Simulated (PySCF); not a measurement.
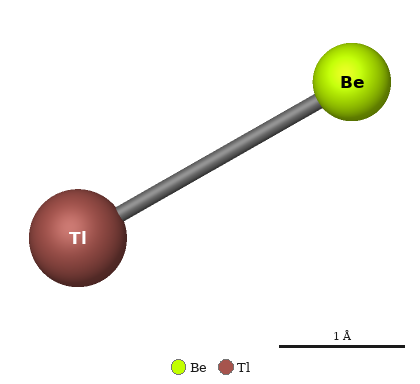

A diatomic species, drawn at its CCSD(T)/def2-SVPD (UHF) bond length. State: charge −1, triplet. Singly occupied orbitals: π↑↑. Program: PySCF 2.14.0; Be def2-SVPD, Tl def2-SVPD with ECP60; scalar-relativistic core potentials.

Give the equilibrium distance, the harmonic wavenumber and the dissociation energy to ground-configuration atoms with BHandHLYP/def2-SVPD (UKS); CCSD(T)/def2-SVPD (UHF); CCSD/def2-SVPD (UHF); wB97X/def2-SVPD (UKS).

The species is BeTl(-).

| level | r_e (Å) | ω_e (cm⁻¹) | D_e (eV) |
| --- | --- | --- | --- |
| BHandHLYP/def2-SVPD (UKS) | 2.491 | 335 | 1.16 |
| CCSD(T)/def2-SVPD (UHF) | 2.535 | 318 | 0.94 |
| CCSD/def2-SVPD (UHF) | 2.558 | 301 | 0.80 |
| wB97X/def2-SVPD (UKS) | 2.466 | 360 | 1.35 |
